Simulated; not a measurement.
Molecular dynamics of GeH$_{4}$O$_{2}$ (part 1 of 3)

The run: molecular dynamics of GeH$_{4}$O$_{2}$. Method and program: RKS PBE-D4/def2-SVP.

It belongs to a series of runs on one base structure; here: dynamics from the highest image of the converged band.

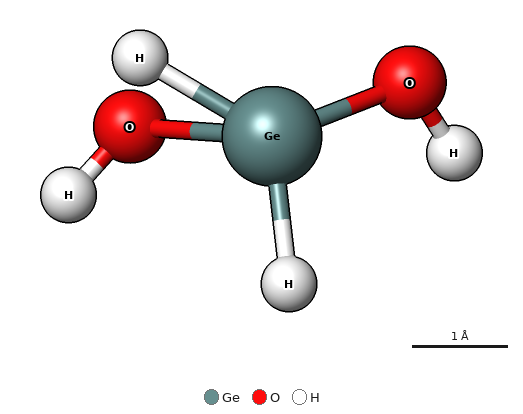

Fig. 1: The structure as given in the input (ball-and-stick view, seen at a tilt). Sticks mark near contacts. Bond lengths as drawn: Ge–H 1.58 to 1.62 Å, Ge–O 1.80 to 2.04 Å and H–O 0.98 Å.

### Input
```yaml
crystal:
  periodic: [false, false, false]
  atoms:
    - { symbol: Ge, position_ang: [0.177488, -0.042032, -0.358652] }
    - { symbol: O, position_ang: [0.622183, 0.222334, 1.619229] }
    - { symbol: H, position_ang: [0.637318, -0.65012, 2.069803] }
    - { symbol: H, position_ang: [1.551699, 0.090633, 0.487326] }
    - { symbol: O, position_ang: [-0.754604, 1.436645, -0.778884] }
    - { symbol: H, position_ang: [-1.712501, 1.305876, -0.642758] }
    - { symbol: H, position_ang: [-0.843583, -1.251635, -0.354663] }
basis:
  gaussian: { orbitals: def2-SVP }
hamiltonian:
  xc: pbe
  dispersion: d4
md:
  timestep: 0.5
  n_steps: 200
  ensemble: nve
  temperature: 300.0
  initial_velocities: maxwell_boltzmann
  seed: 8018
```

Hardware: 1 thread of Arm Neoverse V2, 24 GiB of memory available, shared host.

Command:
```bash
dft run input.yaml --threads 1 --pin off --max-ram 2048MiB --backend cpu --events-out ev --progress --plain --runs-dir out
```

### Log
```
Engine: dft, aarch64-unknown-linux-gnu
Functional definition: PBE
  parameter kappa = 0.804
  parameter beta = 0.06672455060314922
  exchange = pbe_x(kappa = kappa, mu = beta*pi^2/3)
  correlation = pbe_c(beta = beta)
869 factors; their error is unknown
mean field evaluation 1: about -60641.2640 eV, gradient 8.0e1 eV
mean field evaluation 2: about -60519.8204 eV, gradient 2.2e2 eV
mean field evaluation 4: about -60646.7660 eV, gradient 5.3e1 eV
mean field evaluation 8: about -60652.8338 eV, gradient 2.6e-1 eV
mean field evaluation 16: about -60652.7882 eV, gradient 2.5e-4 eV
mean field -60652.78817534 eV, -2228.9488535074 hartree, gradient 4.9e-5 eV, S^2 0.000000; 0 other end points of the search recorded, 0 dependent functions left out
the calculation of the forces begins
reference -60652.78820607 eV, -2228.9488546365 hartree; 26, 26 occupied and 54, 54 virtual orbitals, 869 factors
md step     0: t =     0.00 fs  T =   300.0 K  F+E_penalty+E_count = -60652.88186359 eV  E_kin = 0.193890 eV  conserved = -60652.68797359 eV  (27 SCF iters)
these checks for a lower state are left out or cut short: starts, cluster_reference, orbital_swaps, neighbouring_geometries, increment
869 factors; their error is unknown
mean field -60652.78503691 eV, -2228.9487381720 hartree, gradient 1.9e-5 eV, S^2 0.000000; 0 other end points of the search recorded, 0 dependent functions left out
the calculation of the forces begins
reference -60652.78506764 eV, -2228.9487393015 hartree; 26, 26 occupied and 54, 54 virtual orbitals, 869 factors
md step     1: t =     0.50 fs  T =   295.1 K  F+E_penalty+E_count = -60652.87868724 eV  E_kin = 0.190705 eV  conserved = -60652.68798250 eV  (29 SCF iters)
[... from here on the SCF iterations and repeated set-up lines of each step are left out, up to the last step ...]
md step     2: t =     1.00 fs  T =   281.5 K  F+E_penalty+E_count = -60652.86986620 eV  E_kin = 0.181925 eV  conserved = -60652.68794148 eV  (29 SCF iters)
md step     3: t =     1.50 fs  T =   260.5 K  F+E_penalty+E_count = -60652.85618362 eV  E_kin = 0.168335 eV  conserved = -60652.68784874 eV  (29 SCF iters)
md step     4: t =     2.00 fs  T =   234.4 K  F+E_penalty+E_count = -60652.83922062 eV  E_kin = 0.151507 eV  conserved = -60652.68771338 eV  (29 SCF iters)
md step     5: t =     2.50 fs  T =   206.8 K  F+E_penalty+E_count = -60652.82119293 eV  E_kin = 0.133635 eV  conserved = -60652.68755786 eV  (29 SCF iters)
md step     6: t =     3.00 fs  T =   181.3 K  F+E_penalty+E_count = -60652.80459647 eV  E_kin = 0.117183 eV  conserved = -60652.68741346 eV  (29 SCF iters)
md step     7: t =     3.50 fs  T =   161.5 K  F+E_penalty+E_count = -60652.79172020 eV  E_kin = 0.104407 eV  conserved = -60652.68731296 eV  (28 SCF iters)
md step     8: t =     4.00 fs  T =   149.9 K  F+E_penalty+E_count = -60652.78414489 eV  E_kin = 0.096865 eV  conserved = -60652.68728012 eV  (29 SCF iters)
md step     9: t =     4.50 fs  T =   147.1 K  F+E_penalty+E_count = -60652.78238353 eV  E_kin = 0.095062 eV  conserved = -60652.68732118 eV  (29 SCF iters)
md step    10: t =     5.00 fs  T =   152.2 K  F+E_penalty+E_count = -60652.78578763 eV  E_kin = 0.098365 eV  conserved = -60652.68742270 eV  (29 SCF iters)
md step    11: t =     5.50 fs  T =   162.8 K  F+E_penalty+E_count = -60652.79275116 eV  E_kin = 0.105194 eV  conserved = -60652.68755676 eV  (29 SCF iters)
md step    12: t =     6.00 fs  T =   175.5 K  F+E_penalty+E_count = -60652.80113510 eV  E_kin = 0.113444 eV  conserved = -60652.68769100 eV  (29 SCF iters)
md step    13: t =     6.50 fs  T =   187.2 K  F+E_penalty+E_count = -60652.80876391 eV  E_kin = 0.120966 eV  conserved = -60652.68779835 eV  (29 SCF iters)
md step    14: t =     7.00 fs  T =   194.9 K  F+E_penalty+E_count = -60652.81384749 eV  E_kin = 0.125984 eV  conserved = -60652.68786358 eV  (29 SCF iters)
md step    15: t =     7.50 fs  T =   197.0 K  F+E_penalty+E_count = -60652.81523591 eV  E_kin = 0.127353 eV  conserved = -60652.68788265 eV  (28 SCF iters)
md step    16: t =     8.00 fs  T =   192.8 K  F+E_penalty+E_count = -60652.81249710 eV  E_kin = 0.124637 eV  conserved = -60652.68786025 eV  (29 SCF iters)
md step    17: t =     8.50 fs  T =   182.7 K  F+E_penalty+E_count = -60652.80585697 eV  E_kin = 0.118051 eV  conserved = -60652.68780580 eV  (29 SCF iters)
md step    18: t =     9.00 fs  T =   167.6 K  F+E_penalty+E_count = -60652.79606211 eV  E_kin = 0.108332 eV  conserved = -60652.68773009 eV  (28 SCF iters)
md step    19: t =     9.50 fs  T =   149.4 K  F+E_penalty+E_count = -60652.78421813 eV  E_kin = 0.096574 eV  conserved = -60652.68764423 eV  (28 SCF iters)
md step    20: t =    10.00 fs  T =   130.1 K  F+E_penalty+E_count = -60652.77162849 eV  E_kin = 0.084073 eV  conserved = -60652.68755586 eV  (29 SCF iters)
md step    21: t =    10.50 fs  T =   111.7 K  F+E_penalty+E_count = -60652.75965640 eV  E_kin = 0.072184 eV  conserved = -60652.68747286 eV  (29 SCF iters)
md step    22: t =    11.00 fs  T =    96.2 K  F+E_penalty+E_count = -60652.74960104 eV  E_kin = 0.062200 eV  conserved = -60652.68740081 eV  (29 SCF iters)
md step    23: t =    11.50 fs  T =    85.5 K  F+E_penalty+E_count = -60652.74259867 eV  E_kin = 0.055254 eV  conserved = -60652.68734435 eV  (29 SCF iters)
md step    24: t =    12.00 fs  T =    80.8 K  F+E_penalty+E_count = -60652.73954554 eV  E_kin = 0.052239 eV  conserved = -60652.68730630 eV  (29 SCF iters)
md step    25: t =    12.50 fs  T =    83.2 K  F+E_penalty+E_count = -60652.74104929 eV  E_kin = 0.053762 eV  conserved = -60652.68728754 eV  (29 SCF iters)
md step    26: t =    13.00 fs  T =    93.0 K  F+E_penalty+E_count = -60652.74740989 eV  E_kin = 0.060122 eV  conserved = -60652.68728789 eV  (29 SCF iters)
md step    27: t =    13.50 fs  T =   110.4 K  F+E_penalty+E_count = -60652.75862512 eV  E_kin = 0.071320 eV  conserved = -60652.68730557 eV  (29 SCF iters)
md step    28: t =    14.00 fs  T =   134.7 K  F+E_penalty+E_count = -60652.77441760 eV  E_kin = 0.087079 eV  conserved = -60652.68733832 eV  (29 SCF iters)
md step    29: t =    14.50 fs  T =   165.4 K  F+E_penalty+E_count = -60652.79427291 eV  E_kin = 0.106889 eV  conserved = -60652.68738367 eV  (29 SCF iters)
md step    30: t =    15.00 fs  T =   201.2 K  F+E_penalty+E_count = -60652.81748331 eV  E_kin = 0.130044 eV  conserved = -60652.68743899 eV  (29 SCF iters)
md step    31: t =    15.50 fs  T =   240.9 K  F+E_penalty+E_count = -60652.84319531 eV  E_kin = 0.155694 eV  conserved = -60652.68750100 eV  (28 SCF iters)
md step    32: t =    16.00 fs  T =   283.0 K  F+E_penalty+E_count = -60652.87046767 eV  E_kin = 0.182902 eV  conserved = -60652.68756551 eV  (29 SCF iters)
md step    33: t =    16.50 fs  T =   326.0 K  F+E_penalty+E_count = -60652.89835097 eV  E_kin = 0.210726 eV  conserved = -60652.68762525 eV  (29 SCF iters)
md step    34: t =    17.00 fs  T =   368.8 K  F+E_penalty+E_count = -60652.92600715 eV  E_kin = 0.238339 eV  conserved = -60652.68766844 eV  (28 SCF iters, 3 dispersion substeps)
md step    35: t =    17.50 fs  T =   410.3 K  F+E_penalty+E_count = -60652.95288232 eV  E_kin = 0.265198 eV  conserved = -60652.68768384 eV  (28 SCF iters, 3 dispersion substeps)
md step    36: t =    18.00 fs  T =   450.6 K  F+E_penalty+E_count = -60652.97890878 eV  E_kin = 0.291253 eV  conserved = -60652.68765598 eV  (29 SCF iters, 3 dispersion substeps)
md step    37: t =    18.50 fs  T =   490.7 K  F+E_penalty+E_count = -60653.00471949 eV  E_kin = 0.317144 eV  conserved = -60652.68757539 eV  (29 SCF iters, 3 dispersion substeps)
md step    38: t =    19.00 fs  T =   532.8 K  F+E_penalty+E_count = -60653.03179000 eV  E_kin = 0.344349 eV  conserved = -60652.68744065 eV  (28 SCF iters, 3 dispersion substeps)
md step    39: t =    19.50 fs  T =   580.5 K  F+E_penalty+E_count = -60653.06244061 eV  E_kin = 0.375176 eV  conserved = -60652.68726462 eV  (29 SCF iters, 3 dispersion substeps)
md step    40: t =    20.00 fs  T =   638.3 K  F+E_penalty+E_count = -60653.09962424 eV  E_kin = 0.412549 eV  conserved = -60652.68707544 eV  (29 SCF iters, 3 dispersion substeps)
md step    41: t =    20.50 fs  T =   711.1 K  F+E_penalty+E_count = -60653.14648567 eV  E_kin = 0.459573 eV  conserved = -60652.68691226 eV  (30 SCF iters, 3 dispersion substeps)
md step    42: t =    21.00 fs  T =   802.9 K  F+E_penalty+E_count = -60653.20576030 eV  E_kin = 0.518945 eV  conserved = -60652.68681569 eV  (29 SCF iters, 3 dispersion substeps)
md step    43: t =    21.50 fs  T =   916.5 K  F+E_penalty+E_count = -60653.27916288 eV  E_kin = 0.592348 eV  conserved = -60652.68681496 eV  (26 SCF iters, 3 dispersion substeps)
md step    44: t =    22.00 fs  T =  1052.2 K  F+E_penalty+E_count = -60653.36695402 eV  E_kin = 0.680036 eV  conserved = -60652.68691833 eV  (26 SCF iters, 3 dispersion substeps)
md step    45: t =    22.50 fs  T =  1208.0 K  F+E_penalty+E_count = -60653.46782365 eV  E_kin = 0.780712 eV  conserved = -60652.68711149 eV  (25 SCF iters, 3 dispersion substeps)
md step    46: t =    23.00 fs  T =  1379.8 K  F+E_penalty+E_count = -60653.57911407 eV  E_kin = 0.891750 eV  conserved = -60652.68736436 eV  (26 SCF iters, 3 dispersion substeps)
md step    47: t =    23.50 fs  T =  1562.2 K  F+E_penalty+E_count = -60653.69728046 eV  E_kin = 1.009637 eV  conserved = -60652.68764307 eV  (26 SCF iters, 3 dispersion substeps)
md step    48: t =    24.00 fs  T =  1749.2 K  F+E_penalty+E_count = -60653.81841205 eV  E_kin = 1.130492 eV  conserved = -60652.68792044 eV  (25 SCF iters, 3 dispersion substeps)
md step    49: t =    24.50 fs  T =  1934.8 K  F+E_penalty+E_count = -60653.93865331 eV  E_kin = 1.250471 eV  conserved = -60652.68818245 eV  (25 SCF iters, 3 dispersion substeps)
md step    50: t =    25.00 fs  T =  2113.6 K  F+E_penalty+E_count = -60654.05444585 eV  E_kin = 1.366024 eV  conserved = -60652.68842164 eV  (24 SCF iters, 3 dispersion substeps)
md step    51: t =    25.50 fs  T =  2280.7 K  F+E_penalty+E_count = -60654.16264531 eV  E_kin = 1.474012 eV  conserved = -60652.68863312 eV  (24 SCF iters, 3 dispersion substeps)
md step    52: t =    26.00 fs  T =  2431.9 K  F+E_penalty+E_count = -60654.26057767 eV  E_kin = 1.571762 eV  conserved = -60652.68881533 eV  (24 SCF iters, 3 dispersion substeps)
md step    53: t =    26.50 fs  T =  2564.0 K  F+E_penalty+E_count = -60654.34606047 eV  E_kin = 1.657095 eV  conserved = -60652.68896570 eV  (24 SCF iters, 3 dispersion substeps)
md step    54: t =    27.00 fs  T =  2674.3 K  F+E_penalty+E_count = -60654.41744216 eV  E_kin = 1.728368 eV  conserved = -60652.68907372 eV  (24 SCF iters, 3 dispersion substeps)
md step    55: t =    27.50 fs  T =  2761.2 K  F+E_penalty+E_count = -60654.47369492 eV  E_kin = 1.784556 eV  conserved = -60652.68913858 eV  (25 SCF iters, 3 dispersion substeps)
md step    56: t =    28.00 fs  T =  2824.2 K  F+E_penalty+E_count = -60654.51445222 eV  E_kin = 1.825298 eV  conserved = -60652.68915434 eV  (24 SCF iters, 3 dispersion substeps)
md step    57: t =    28.50 fs  T =  2863.8 K  F+E_penalty+E_count = -60654.54002786 eV  E_kin = 1.850902 eV  conserved = -60652.68912540 eV  (25 SCF iters, 3 dispersion substeps)
md step    58: t =    29.00 fs  T =  2881.5 K  F+E_penalty+E_count = -60654.55134707 eV  E_kin = 1.862287 eV  conserved = -60652.68906026 eV  (24 SCF iters, 3 dispersion substeps)
md step    59: t =    29.50 fs  T =  2879.2 K  F+E_penalty+E_count = -60654.54980951 eV  E_kin = 1.860839 eV  conserved = -60652.68897031 eV  (25 SCF iters, 3 dispersion substeps)
md step    60: t =    30.00 fs  T =  2859.7 K  F+E_penalty+E_count = -60654.53710904 eV  E_kin = 1.848241 eV  conserved = -60652.68886787 eV  (27 SCF iters, 3 dispersion substeps)
md step    61: t =    30.50 fs  T =  2825.7 K  F+E_penalty+E_count = -60654.51504176 eV  E_kin = 1.826275 eV  conserved = -60652.68876634 eV  (25 SCF iters, 3 dispersion substeps)
md step    62: t =    31.00 fs  T =  2779.9 K  F+E_penalty+E_count = -60654.48532000 eV  E_kin = 1.796645 eV  conserved = -60652.68867545 eV  (24 SCF iters, 3 dispersion substeps)
md step    63: t =    31.50 fs  T =  2724.5 K  F+E_penalty+E_count = -60654.44942790 eV  E_kin = 1.760825 eV  conserved = -60652.68860240 eV  (25 SCF iters, 3 dispersion substeps)
md step    64: t =    32.00 fs  T =  2661.3 K  F+E_penalty+E_count = -60654.40852434 eV  E_kin = 1.719975 eV  conserved = -60652.68854982 eV  (25 SCF iters, 3 dispersion substeps)
md step    65: t =    32.50 fs  T =  2591.5 K  F+E_penalty+E_count = -60654.36340671 eV  E_kin = 1.674888 eV  conserved = -60652.68851887 eV  (26 SCF iters, 3 dispersion substeps)
md step    66: t =    33.00 fs  T =  2515.9 K  F+E_penalty+E_count = -60654.31452108 eV  E_kin = 1.626016 eV  conserved = -60652.68850535 eV  (25 SCF iters, 3 dispersion substeps)
md step    67: t =    33.50 fs  T =  2434.7 K  F+E_penalty+E_count = -60654.26203132 eV  E_kin = 1.573529 eV  conserved = -60652.68850202 eV  (25 SCF iters, 3 dispersion substeps)
md step    68: t =    34.00 fs  T =  2347.9 K  F+E_penalty+E_count = -60654.20594369 eV  E_kin = 1.517443 eV  conserved = -60652.68850117 eV  (25 SCF iters, 3 dispersion substeps)
md step    69: t =    34.50 fs  T =  2255.6 K  F+E_penalty+E_count = -60654.14626808 eV  E_kin = 1.457780 eV  conserved = -60652.68848808 eV  (25 SCF iters, 3 dispersion substeps)
md step    70: t =    35.00 fs  T =  2158.1 K  F+E_penalty+E_count = -60654.08323100 eV  E_kin = 1.394781 eV  conserved = -60652.68844957 eV  (27 SCF iters, 3 dispersion substeps)
md step    71: t =    35.50 fs  T =  2056.5 K  F+E_penalty+E_count = -60654.01748581 eV  E_kin = 1.329111 eV  conserved = -60652.68837449 eV  (27 SCF iters, 3 dispersion substeps)
md step    72: t =    36.00 fs  T =  1952.7 K  F+E_penalty+E_count = -60653.95027690 eV  E_kin = 1.262019 eV  conserved = -60652.68825808 eV  (29 SCF iters, 3 dispersion substeps)
md step    73: t =    36.50 fs  T =  1849.6 K  F+E_penalty+E_count = -60653.88348732 eV  E_kin = 1.195378 eV  conserved = -60652.68810946 eV  (28 SCF iters, 3 dispersion substeps)
md step    74: t =    37.00 fs  T =  1750.8 K  F+E_penalty+E_count = -60653.81948872 eV  E_kin = 1.131536 eV  conserved = -60652.68795237 eV  (29 SCF iters, 3 dispersion substeps)
md step    75: t =    37.50 fs  T =  1660.1 K  F+E_penalty+E_count = -60653.76076360 eV  E_kin = 1.072940 eV  conserved = -60652.68782340 eV  (27 SCF iters, 3 dispersion substeps)
md step    76: t =    38.00 fs  T =  1580.7 K  F+E_penalty+E_count = -60653.70934032 eV  E_kin = 1.021578 eV  conserved = -60652.68776206 eV  (27 SCF iters, 3 dispersion substeps)
md step    77: t =    38.50 fs  T =  1513.8 K  F+E_penalty+E_count = -60653.66618329 eV  E_kin = 0.978386 eV  conserved = -60652.68779734 eV  (28 SCF iters, 3 dispersion substeps)
md step    78: t =    39.00 fs  T =  1458.8 K  F+E_penalty+E_count = -60653.63074182 eV  E_kin = 0.942804 eV  conserved = -60652.68793750 eV  (27 SCF iters, 3 dispersion substeps)
md step    79: t =    39.50 fs  T =  1412.2 K  F+E_penalty+E_count = -60653.60083844 eV  E_kin = 0.912675 eV  conserved = -60652.68816363 eV  (27 SCF iters, 3 dispersion substeps)
md step    80: t =    40.00 fs  T =  1368.6 K  F+E_penalty+E_count = -60653.57297799 eV  E_kin = 0.884543 eV  conserved = -60652.68843503 eV  (27 SCF iters, 3 dispersion substeps)
md step    81: t =    40.50 fs  T =  1321.8 K  F+E_penalty+E_count = -60653.54300083 eV  E_kin = 0.854302 eV  conserved = -60652.68869886 eV  (27 SCF iters, 3 dispersion substeps)
md step    82: t =    41.00 fs  T =  1265.7 K  F+E_penalty+E_count = -60653.50692689 eV  E_kin = 0.818029 eV  conserved = -60652.68889825 eV  (28 SCF iters, 3 dispersion substeps)
md step    83: t =    41.50 fs  T =  1195.8 K  F+E_penalty+E_count = -60653.46185179 eV  E_kin = 0.772869 eV  conserved = -60652.68898308 eV  (27 SCF iters, 3 dispersion substeps)
md step    84: t =    42.00 fs  T =  1110.7 K  F+E_penalty+E_count = -60653.40676508 eV  E_kin = 0.717855 eV  conserved = -60652.68890965 eV  (28 SCF iters, 3 dispersion substeps)
md step    85: t =    42.50 fs  T =  1012.8 K  F+E_penalty+E_count = -60653.34320782 eV  E_kin = 0.654556 eV  conserved = -60652.68865139 eV  (27 SCF iters, 3 dispersion substeps)
md step    86: t =    43.00 fs  T =   908.9 K  F+E_penalty+E_count = -60653.27562267 eV  E_kin = 0.587406 eV  conserved = -60652.68821677 eV  (27 SCF iters, 3 dispersion substeps)
md step    87: t =    43.50 fs  T =   810.0 K  F+E_penalty+E_count = -60653.21116260 eV  E_kin = 0.523501 eV  conserved = -60652.68766116 eV  (27 SCF iters, 3 dispersion substeps)
md step    88: t =    44.00 fs  T =   729.8 K  F+E_penalty+E_count = -60653.15873979 eV  E_kin = 0.471644 eV  conserved = -60652.68709584 eV  (27 SCF iters, 3 dispersion substeps)
md step    89: t =    44.50 fs  T =   681.7 K  F+E_penalty+E_count = -60653.12726699 eV  E_kin = 0.440604 eV  conserved = -60652.68666291 eV  (27 SCF iters, 3 dispersion substeps)
md step    90: t =    45.00 fs  T =   676.1 K  F+E_penalty+E_count = -60653.12347067 eV  E_kin = 0.436983 eV  conserved = -60652.68648762 eV  (27 SCF iters, 3 dispersion substeps)
md step    91: t =    45.50 fs  T =   717.0 K  F+E_penalty+E_count = -60653.15001820 eV  E_kin = 0.463396 eV  conserved = -60652.68662181 eV  (25 SCF iters, 3 dispersion substeps)
md step    92: t =    46.00 fs  T =   801.1 K  F+E_penalty+E_count = -60653.20476788 eV  E_kin = 0.517748 eV  conserved = -60652.68701943 eV  (25 SCF iters, 3 dispersion substeps)
md step    93: t =    46.50 fs  T =   919.0 K  F+E_penalty+E_count = -60653.28149165 eV  E_kin = 0.593932 eV  conserved = -60652.68755929 eV  (24 SCF iters, 3 dispersion substeps)
md step    94: t =    47.00 fs  T =  1057.7 K  F+E_penalty+E_count = -60653.37172210 eV  E_kin = 0.683620 eV  conserved = -60652.68810181 eV  (24 SCF iters, 3 dispersion substeps)
md step    95: t =    47.50 fs  T =  1204.3 K  F+E_penalty+E_count = -60653.46689463 eV  E_kin = 0.778353 eV  conserved = -60652.68854134 eV  (24 SCF iters, 3 dispersion substeps)
md step    96: t =    48.00 fs  T =  1347.9 K  F+E_penalty+E_count = -60653.55999299 eV  E_kin = 0.871164 eV  conserved = -60652.68882947 eV  (26 SCF iters, 3 dispersion substeps)
md step    97: t =    48.50 fs  T =  1481.3 K  F+E_penalty+E_count = -60653.64632663 eV  E_kin = 0.957356 eV  conserved = -60652.68897060 eV  (25 SCF iters, 3 dispersion substeps)
md step    98: t =    49.00 fs  T =  1600.7 K  F+E_penalty+E_count = -60653.72351192 eV  E_kin = 1.034514 eV  conserved = -60652.68899830 eV  (25 SCF iters, 3 dispersion substeps)
md step    99: t =    49.50 fs  T =  1705.1 K  F+E_penalty+E_count = -60653.79097521 eV  E_kin = 1.102018 eV  conserved = -60652.68895735 eV  (24 SCF iters, 3 dispersion substeps)
md step   100: t =    50.00 fs  T =  1795.5 K  F+E_penalty+E_count = -60653.84928497 eV  E_kin = 1.160400 eV  conserved = -60652.68888489 eV  (24 SCF iters, 3 dispersion substeps)
md step   101: t =    50.50 fs  T =  1873.3 K  F+E_penalty+E_count = -60653.89954818 eV  E_kin = 1.210738 eV  conserved = -60652.68880975 eV  (25 SCF iters, 3 dispersion substeps)
md step   102: t =    51.00 fs  T =  1940.6 K  F+E_penalty+E_count = -60653.94296243 eV  E_kin = 1.254215 eV  conserved = -60652.68874725 eV  (26 SCF iters, 3 dispersion substeps)
md step   103: t =    51.50 fs  T =  1998.9 K  F+E_penalty+E_count = -60653.98057003 eV  E_kin = 1.291867 eV  conserved = -60652.68870269 eV  (24 SCF iters, 3 dispersion substeps)
md step   104: t =    52.00 fs  T =  2049.4 K  F+E_penalty+E_count = -60654.01317570 eV  E_kin = 1.324504 eV  conserved = -60652.68867210 eV  (24 SCF iters, 3 dispersion substeps)
md step   105: t =    52.50 fs  T =  2093.1 K  F+E_penalty+E_count = -60654.04140176 eV  E_kin = 1.352758 eV  conserved = -60652.68864386 eV  (24 SCF iters, 3 dispersion substeps)
```

Time and hardware: the PBE-D4/def2-SVP dynamics run behind this (7 atoms in its input) took 5.5 min of wall time on one thread of Arm Neoverse V2. The machine was shared, so the time is rough. The program was a development build.
